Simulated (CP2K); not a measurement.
**C4H6 (1,2-butadiene), step by step**

Aim: a series of 8 runs (PBE/pcseg-1, UPBE/pcseg-1) of C4H6. The setting varied is the cutoff. 

The calculation is run with CP2K 2026.2.

6 further runs of the same task are left out: 6 set aside as unsound or not needed.

### Step 1. The structure to begin with

C4H6 has 10 atoms, charge 0, and is taken as a singlet. As SMILES, `C=C=CC`. Geometry: relaxed at GFN2-xTB.

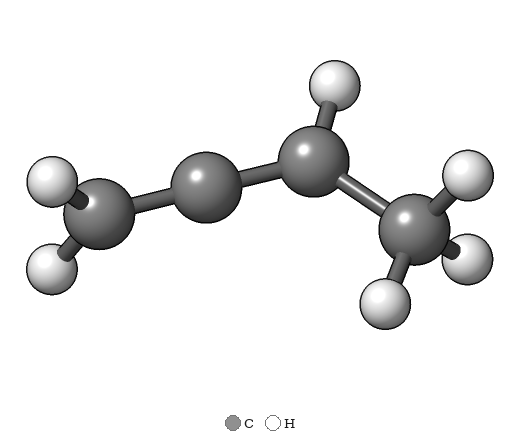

The structure, seen from a chosen angle (carbon grey, hydrogen white).

### Step 2. Energy and forces at PBE/pcseg-1 (run 1)

Contents of job.inp:

```
&FORCE_EVAL
  METHOD Quickstep
  &DFT
    BASIS_SET_FILE_NAME ./pcseg_1.basis
    POTENTIAL_FILE_NAME POTENTIAL
    # Quickstep
    &QS
      METHOD GAPW
      EPS_DEFAULT 1.0E-10
    &END QS
    &MGRID
      CUTOFF 200
      REL_CUTOFF 50
      NGRIDS 4
    &END MGRID
    &POISSON
      PERIODIC NONE
      POISSON_SOLVER MULTIPOLE
    &END POISSON
    # SCF settings
    &SCF
      SCF_GUESS ATOMIC
      EPS_SCF 1.0E-06
      MAX_SCF 50
      &OT
        MINIMIZER CG
        PRECONDITIONER FULL_SINGLE_INVERSE
      &END OT
      &OUTER_SCF
        EPS_SCF 1.0E-06
        MAX_SCF 5
      &END OUTER_SCF
    &END SCF
    &XC
      &XC_FUNCTIONAL PBE
      &END XC_FUNCTIONAL
    &END XC
    # extra output
    &PRINT
      &MOMENTS
        PERIODIC F
        REFERENCE COM
        MAX_MOMENT 1
      &END MOMENTS
      &MO_CUBES
        NLUMO 5
        NHOMO -1
        WRITE_CUBE F
      &END MO_CUBES
      &HIRSHFELD OFF
      &END HIRSHFELD
    &END PRINT
  &END DFT
  # atoms, cell and kinds
  &SUBSYS
    &CELL
      ABC 10.4 11.9 9.9
      PERIODIC NONE
    &END CELL
    &COORD
      C     -1.025380     1.633970    -0.801570
      C     -0.212780     0.656800    -0.555290
      C      0.594810    -0.326880    -0.307980
      C      0.512390    -1.214870     0.897710
      H     -1.931220     1.490600    -1.369940
      H     -0.830430     2.637420    -0.456360
      H      1.396650    -0.547750    -1.002720
      H      0.378820    -2.251640     0.589380
      H     -0.319510    -0.925690     1.534870
      H      1.436670    -1.151950     1.471900
    &END COORD
    &TOPOLOGY
      &CENTER_COORDINATES
      &END CENTER_COORDINATES
    &END TOPOLOGY
    &KIND C
      BASIS_SET pcseg-1
      POTENTIAL ALL
    &END KIND
    &KIND H
      BASIS_SET pcseg-1
      POTENTIAL ALL
    &END KIND
  &END SUBSYS
  # extra output
  &PRINT
    &FORCES ON
    &END FORCES
  &END PRINT
&END FORCE_EVAL

&GLOBAL
  PROJECT job
  RUN_TYPE ENERGY_FORCE
  PRINT_LEVEL MEDIUM
&END GLOBAL
```

The run is started by

```sh
$ OMP_NUM_THREADS=2 cp2k.psmp job.inp > job.out
```

Log:

```text
CP2K| version string:                                       CP2K version 2026.2
[...]
 GLOBAL| Method name                                                        CP2K
[...]
 GLOBAL| Run type                                                   ENERGY_FORCE
[...]
 DFT| Spin restricted Kohn-Sham (RKS) calculation                            RKS
 DFT| Multiplicity                                                             1
[...]
 DFT| Charge                                                                   0
[...]
 FUNCTIONAL| PBE:
 QS| Method:                                                                GAPW
[...]
 QS| Density cutoff [a.u.]:                                                100.0
[...]
 QS| Relative density cutoff [a.u.]:                                        25.0
[...]
                             - Atoms:                                         10
[...]
                             - Spherical basis functions:                     86
[...]
 Number of electrons:                                                         30
[...]
     1 OT CG       0.80E-01    0.3     0.45526833      -145.8566796454 -1.46E+02
[...]
    26 OT CG       0.18E-01    0.3     0.00000079      -155.7249244711 -1.18E-11
  *** SCF run converged in    26 steps ***
[...]
  Overlap energy of the core charge distribution:               0.00002663870165
  Self energy of the core charge distribution:               -124.91383022942121
  Core Hamiltonian energy:                                    -26.13527426318652
  Hartree energy:                                              51.17211558181336
  Exchange-correlation energy:                                -10.27672272962842
[...]
  Dipole moment [Debye]
    X=  0.1550835E+00 Y= -0.3574217E+00 Z=  0.2552981E+00  Total=      0.4658092
[...]
 HOMO - LUMO gap [eV] :    5.514457
[...]
 ENERGY| Total FORCE_EVAL ( QS ) energy [hartree]           -155.724924471059296
 FORCES| Atomic forces [hartree/bohr]
 FORCES|   Atom     x               y               z               |f|
 FORCES|      1 -5.90628566E-03  1.08570333E-02 -2.71722638E-03   1.26547501E-02
 FORCES|      2  4.82229862E-03  1.96632216E-04 -1.67450484E-03   5.10854134E-03
 FORCES|      3  9.40804890E-03 -1.42409796E-02  1.08120268E-02   2.02043759E-02
 FORCES|      4 -1.48119001E-03  5.77739740E-03 -5.31241185E-03   7.98711238E-03
 FORCES|      5 -1.21790114E-02 -2.51020764E-03 -7.68416688E-03   1.46176565E-02
 FORCES|      6  2.96822591E-03  1.34484472E-02  5.05130875E-03   1.46692473E-02
 FORCES|      7  8.90081910E-03 -5.75266189E-04 -9.69696711E-03   1.31752299E-02
 FORCES|      8 -9.73846748E-04 -1.08958475E-02 -1.40350054E-03   1.10289475E-02
 FORCES|      9 -7.41543343E-03  1.49707816E-03  7.18483411E-03   1.04332036E-02
 FORCES|     10  8.56741906E-03 -8.23123352E-04  6.67956273E-03   1.08947125E-02
 FORCES| Sum     6.71104436E-03  2.73116397E-03  1.23895478E-03
 FORCES| Total atomic force                                       7.35067221E-03
[...]
```

It took 36 s on 2 threads of Arm Neoverse V2, shared host; peak memory 0.49 GiB.

### Step 3. The doublet cation: energy and gradient at UPBE/pcseg-1 (run 2)

Contents of molecule.inp:

```
&GLOBAL
  PROJECT_NAME molecule
  RUN_TYPE ENERGY_FORCE
  PRINT_LEVEL MEDIUM
&END GLOBAL

&FORCE_EVAL
  METHOD Quickstep
  &DFT
    BASIS_SET_FILE_NAME ./pcseg_1.basis
    POTENTIAL_FILE_NAME POTENTIAL
    CHARGE 1
    MULTIPLICITY 2
    UNRESTRICTED_KOHN_SHAM T
    # Quickstep
    &QS
      METHOD GAPW
      EPS_DEFAULT 1.0E-10
    &END QS
    &MGRID
      CUTOFF 200
      REL_CUTOFF 50
      NGRIDS 4
    &END MGRID
    # isolated system
    &POISSON
      PERIODIC NONE
      POISSON_SOLVER MULTIPOLE
    &END POISSON
    # SCF settings
    &SCF
      SCF_GUESS ATOMIC
      EPS_SCF 1.0E-06
      MAX_SCF 30
      &OT
        MINIMIZER CG
        PRECONDITIONER FULL_SINGLE_INVERSE
      &END OT
      &OUTER_SCF
        EPS_SCF 1.0E-06
        MAX_SCF 8
      &END OUTER_SCF
    &END SCF
    &XC
      &XC_FUNCTIONAL PBE
      &END XC_FUNCTIONAL
    &END XC
    # extra output
    &PRINT
      &MOMENTS
        PERIODIC F
        REFERENCE COM
        MAX_MOMENT 1
      &END MOMENTS
      &MO_CUBES
        NLUMO 3
        NHOMO -1
        WRITE_CUBE F
      &END MO_CUBES
      &HIRSHFELD OFF
      &END HIRSHFELD
    &END PRINT
  &END DFT
  &SUBSYS
    # vacuum box
    &CELL
      ABC 10.4 11.9 9.9
      PERIODIC NONE
    &END CELL
    &COORD
      C     -1.025380     1.633970    -0.801570
      C     -0.212780     0.656800    -0.555290
      C      0.594810    -0.326880    -0.307980
      C      0.512390    -1.214870     0.897710
      H     -1.931220     1.490600    -1.369940
      H     -0.830430     2.637420    -0.456360
      H      1.396650    -0.547750    -1.002720
      H      0.378820    -2.251640     0.589380
      H     -0.319510    -0.925690     1.534870
      H      1.436670    -1.151950     1.471900
    &END COORD
    &TOPOLOGY
      &CENTER_COORDINATES
      &END CENTER_COORDINATES
    &END TOPOLOGY
    &KIND C
      BASIS_SET pcseg-1
      POTENTIAL ALL
    &END KIND
    &KIND H
      BASIS_SET pcseg-1
      POTENTIAL ALL
    &END KIND
  &END SUBSYS
  # extra output
  &PRINT
    &FORCES ON
    &END FORCES
  &END PRINT
&END FORCE_EVAL
```

The run is started by

```sh
$ OMP_NUM_THREADS=2 cp2k.psmp -i molecule.inp -o molecule.out
```

Log, cut to the lines that bear on the results:

```text
CP2K| version string:                                       CP2K version 2026.2
[...]
 GLOBAL| Method name                                                        CP2K
[...]
 GLOBAL| Run type                                                   ENERGY_FORCE
[...]
 DFT| Spin unrestricted (spin-polarized) Kohn-Sham calculation               UKS
 DFT| Multiplicity                                                             2
[...]
 DFT| Charge                                                                   1
[...]
 FUNCTIONAL| PBE:
 QS| Method:                                                                GAPW
[...]
 QS| Density cutoff [a.u.]:                                                100.0
[...]
 QS| Relative density cutoff [a.u.]:                                        25.0
[...]
                             - Atoms:                                         10
[...]
                             - Spherical basis functions:                     86
[...]
 Number of electrons:                                                         15
[...]
     1 OT CG       0.80E-01    0.5     0.23863055      -145.3529420160 -1.45E+02
[...]
     2 OT CG       0.51E-02    0.5     0.00000081      -155.3805877467 -5.76E-11
  *** SCF run converged in     2 steps ***
[...]
  Overlap energy of the core charge distribution:               0.00002663870165
  Self energy of the core charge distribution:               -124.91383022942121
  Core Hamiltonian energy:                                    -26.43953738649099
  Hartree energy:                                              51.51301141214203
  Exchange-correlation energy:                                 -9.96651482929401
[...]
  Dipole moment [Debye]
    X=  0.1041904E+00 Y= -0.1514274E-01 Z= -0.1062326E+00  Total=      0.1495671
[...]
 HOMO - LUMO gap [eV] :    0.394431
[...]
 ENERGY| Total FORCE_EVAL ( QS ) energy [hartree]           -155.380587746712393
 FORCES| Atomic forces [hartree/bohr]
[...]
```

It took 2.6 min on 2 threads of Arm Neoverse V2, shared host; peak memory 0.59 GiB.

Runs 3 to 5 aren't shown in full; the table further down has their settings and results.

### Step 4. The doublet cation: energy and gradient at UPBE/pcseg-1 (run 6)

Edit job.inp of step 2 so:

```diff
@@ -1 +1,7 @@
+&GLOBAL
+  PROJECT job
+  RUN_TYPE ENERGY_FORCE
+  PRINT_LEVEL MEDIUM
+&END GLOBAL
+
 &FORCE_EVAL
@@ -5,3 +11,5 @@
     POTENTIAL_FILE_NAME POTENTIAL
-    # Quickstep
+    CHARGE 1
+    MULTIPLICITY 2
+    UKS T
     &QS
@@ -11,3 +19,3 @@
     &MGRID
-      CUTOFF 200
+      CUTOFF 400
       REL_CUTOFF 50
@@ -15,2 +23,3 @@
     &END MGRID
+    # isolated system
     &POISSON
@@ -19,3 +28,2 @@
     &END POISSON
-    # SCF settings
     &SCF
@@ -23,3 +31,3 @@
       EPS_SCF 1.0E-06
-      MAX_SCF 50
+      MAX_SCF 30
       &OT
@@ -30,5 +38,6 @@
         EPS_SCF 1.0E-06
-        MAX_SCF 5
+        MAX_SCF 8
       &END OUTER_SCF
     &END SCF
+    # functional
     &XC
@@ -37,3 +46,2 @@
     &END XC
-    # extra output
     &PRINT
@@ -45,3 +53,3 @@
       &MO_CUBES
-        NLUMO 5
+        NLUMO 3
         NHOMO -1
@@ -84,3 +92,2 @@
   &END SUBSYS
-  # extra output
   &PRINT
@@ -90,7 +97 @@
 &END FORCE_EVAL
-
-&GLOBAL
-  PROJECT job
-  RUN_TYPE ENERGY_FORCE
-  PRINT_LEVEL MEDIUM
-&END GLOBAL
```

The run is started by

```sh
$ OMP_NUM_THREADS=2 cp2k.psmp job.inp > job.out
```

Log, cut to the lines that bear on the results:

```text
CP2K| version string:                                       CP2K version 2026.2
[...]
 GLOBAL| Method name                                                        CP2K
[...]
 GLOBAL| Run type                                                   ENERGY_FORCE
[...]
 DFT| Spin unrestricted (spin-polarized) Kohn-Sham calculation               UKS
 DFT| Multiplicity                                                             2
[...]
 DFT| Charge                                                                   1
[...]
 FUNCTIONAL| PBE:
 QS| Method:                                                                GAPW
[...]
 QS| Density cutoff [a.u.]:                                                200.0
[...]
 QS| Relative density cutoff [a.u.]:                                        25.0
[...]
                             - Atoms:                                         10
[...]
                             - Spherical basis functions:                     86
[...]
 Number of electrons:                                                         15
[...]
     1 OT CG       0.80E-01    1.4     0.23863078      -145.3528175722 -1.45E+02
[...]
    13 OT CG       0.61E-02    1.6     0.00000092      -155.3804647045 -1.46E-11
  *** SCF run converged in    13 steps ***
[...]
  Overlap energy of the core charge distribution:               0.00002663870165
  Self energy of the core charge distribution:               -124.91383022942121
  Core Hamiltonian energy:                                    -26.43954745720856
  Hartree energy:                                              51.51314216576680
  Exchange-correlation energy:                                 -9.96651320141462
[...]
  Dipole moment [Debye]
    X=  0.1041326E+00 Y= -0.1517163E-01 Z= -0.1062600E+00  Total=      0.1495492
[...]
 HOMO - LUMO gap [eV] :    0.394417
[...]
 ENERGY| Total FORCE_EVAL ( QS ) energy [hartree]           -155.380464704497882
 FORCES| Atomic forces [hartree/bohr]
[...]
```

It took 9.1 min on 2 threads of Arm Neoverse V2, shared host; peak memory 1.2 GiB.

Run 7 isn't shown in full; the table further down has it.

### Step 5. The doublet cation: energy and gradient at UPBE/pcseg-1 (run 8)

Contents of gas.inp:

```
&GLOBAL
    PROJECT gas
    RUN_TYPE ENERGY_FORCE
    PRINT_LEVEL MEDIUM
&END GLOBAL
&FORCE_EVAL
    METHOD QS
    &DFT
        BASIS_SET_FILE_NAME ./pcseg_1.basis
        POTENTIAL_FILE_NAME POTENTIAL
        CHARGE 1
        MULTIPLICITY 2
        SPIN_POLARIZED T
        &QS
            METHOD GAPW
            EPS_DEFAULT 1.0E-10
        &END QS
        &MGRID
            CUTOFF 550
            REL_CUTOFF 50
            NGRIDS 4
        &END MGRID
        &POISSON
            PERIODIC NONE
            POISSON_SOLVER MULTIPOLE
        &END POISSON
        # SCF settings
        &SCF
            SCF_GUESS ATOMIC
            EPS_SCF 1.0E-06
            MAX_SCF 30
            &OT
                MINIMIZER CG
                PRECONDITIONER FULL_SINGLE_INVERSE
            &END OT
            &OUTER_SCF
                EPS_SCF 1.0E-06
                MAX_SCF 8
            &END OUTER_SCF
        &END SCF
        &XC
            &XC_FUNCTIONAL PBE
            &END XC_FUNCTIONAL
        &END XC
        &PRINT
            &MOMENTS
                PERIODIC F
                REFERENCE COM
                MAX_MOMENT 1
            &END MOMENTS
            &MO_CUBES
                NLUMO 3
                NHOMO -1
                WRITE_CUBE F
            &END MO_CUBES
            &HIRSHFELD OFF
            &END HIRSHFELD
        &END PRINT
    &END DFT
    &SUBSYS
        &CELL
            ABC 10.4 11.9 9.9
            PERIODIC NONE
        &END CELL
        &COORD
            C     -1.025380     1.633970    -0.801570
            C     -0.212780     0.656800    -0.555290
            C      0.594810    -0.326880    -0.307980
            C      0.512390    -1.214870     0.897710
            H     -1.931220     1.490600    -1.369940
            H     -0.830430     2.637420    -0.456360
            H      1.396650    -0.547750    -1.002720
            H      0.378820    -2.251640     0.589380
            H     -0.319510    -0.925690     1.534870
            H      1.436670    -1.151950     1.471900
        &END COORD
        &TOPOLOGY
            &CENTER_COORDINATES
            &END CENTER_COORDINATES
        &END TOPOLOGY
        &KIND C
            BASIS_SET pcseg-1
            POTENTIAL ALL
        &END KIND
        &KIND H
            BASIS_SET pcseg-1
            POTENTIAL ALL
        &END KIND
    &END SUBSYS
    &PRINT
        &FORCES ON
        &END FORCES
    &END PRINT
&END FORCE_EVAL
```

The run is started by

```sh
$ OMP_NUM_THREADS=2 cp2k.psmp gas.inp > gas.out
```

Log, cut to the lines that bear on the results:

```text
CP2K| version string:                                       CP2K version 2026.2
[...]
 GLOBAL| Method name                                                        CP2K
[...]
 GLOBAL| Run type                                                   ENERGY_FORCE
[...]
 DFT| Spin unrestricted (spin-polarized) Kohn-Sham calculation               UKS
 DFT| Multiplicity                                                             2
[...]
 DFT| Charge                                                                   1
[...]
 FUNCTIONAL| PBE:
 QS| Method:                                                                GAPW
[...]
 QS| Density cutoff [a.u.]:                                                275.0
[...]
 QS| Relative density cutoff [a.u.]:                                        25.0
[...]
                             - Atoms:                                         10
[...]
                             - Spherical basis functions:                     86
[...]
 Number of electrons:                                                         15
[...]
     1 OT CG       0.80E-01    2.6     0.23863078      -145.3528171068 -1.45E+02
[...]
    24 OT CG       0.58E-02    2.8     0.00000099      -155.3804644672 -4.14E-11
  *** SCF run converged in    24 steps ***
[...]
  Overlap energy of the core charge distribution:               0.00002663870165
  Self energy of the core charge distribution:               -124.91383022942121
  Core Hamiltonian energy:                                    -26.43952324075440
  Hartree energy:                                              51.51311841282516
  Exchange-correlation energy:                                 -9.96651860680223
[...]
  Dipole moment [Debye]
    X=  0.1041378E+00 Y= -0.1517526E-01 Z= -0.1062680E+00  Total=      0.1495589
[...]
 HOMO - LUMO gap [eV] :    0.394403
[...]
 ENERGY| Total FORCE_EVAL ( QS ) energy [hartree]           -155.380464467212619
 FORCES| Atomic forces [hartree/bohr]
[...]
```

Wall time 17 min (2 threads of Arm Neoverse V2, shared host); peak memory 2 GiB.

### Step 6. All runs side by side

| run | level | cutoff | iteration cap | partner | energy (Eh) | HOMO energy (eV) | LUMO energy (eV) | wall time |
| --- | --- | --- | --- | --- | --- | --- | --- | --- |
| 1 | PBE/pcseg-1 | 200 | 50 | base | -155.724924 | -6.06 | -0.55 | 36 s |
| 2 | UPBE/pcseg-1 | 200 | 30 | cation | -155.380588 | -13.02 | -12.63 | 2.6 min |
| 3 | PBE/pcseg-1 | 280 | 50 | base | -155.724801 | -6.06 | -0.55 | 49 s |
| 4 | UPBE/pcseg-1 | 280 | 30 | cation | not converged | – | – | 4.5 min |
| 5 | PBE/pcseg-1 | 400 | 50 | base | -155.724802 | -6.06 | -0.55 | 1.9 min |
| 6 | UPBE/pcseg-1 | 400 | 30 | cation | -155.380465 | -13.02 | -12.63 | 9.1 min |
| 7 | PBE/pcseg-1 | 550 | 50 | base | -155.724802 | -6.06 | -0.55 | 3.5 min |
| 8 | UPBE/pcseg-1 | 550 | 30 | cation | -155.380464 | -13.02 | -12.63 | 17 min |

Convergence of the total energy of singlet C4H6 with the cutoff, against the last point:

| cutoff | from the last (mEh) | wall time |
| --- | --- | --- |
| 200 Ry | -0.123 | 36 s |
| 280 Ry | +0.001 | 49 s |
| 400 Ry | -0.000 | 1.9 min |
| 550 Ry | +0.000 | 3.5 min |

Convergence of the dipole moment of singlet C4H6 with the cutoff, against the last point:

| cutoff | from the last (D) | wall time |
| --- | --- | --- |
| 200 Ry | +0.0000 | 36 s |
| 280 Ry | +0.0000 | 49 s |
| 400 Ry | +0.0000 | 1.9 min |
| 550 Ry | +0.0000 | 3.5 min |

### Step 7. Results

| quantity | value |
| --- | --- |
| doublet cation, run 8: total energy | -155.38046 Eh |
| doublet cation, run 8: HOMO energy (highest over α and β) | -13.02 eV |
| doublet cation, run 8: LUMO energy (lowest over α and β) | -12.63 eV |
| doublet cation, run 8: ⟨S²⟩ | 0.752 |
| doublet cation, run 8: largest force on an atom | 5.660 eV/Å |
| vertical ionisation energy (to the doublet cation) (run 1, cutoff 200) | 9.370 eV |
| vertical ionisation energy (to the doublet cation) (run 5, cutoff 400) | 9.370 eV |
| vertical ionisation energy (to the doublet cation) (run 7, cutoff 550) | 9.370 eV |

**Reading.** For the total energy of singlet C4H6 to stay within 0.1 mEh of the last point, 280 Ry is the first point of the series from which all later ones do (49 s against 3.5 min). All runs together took 40 min, the longest 17 min. 1 of the 8 runs did not end normally.
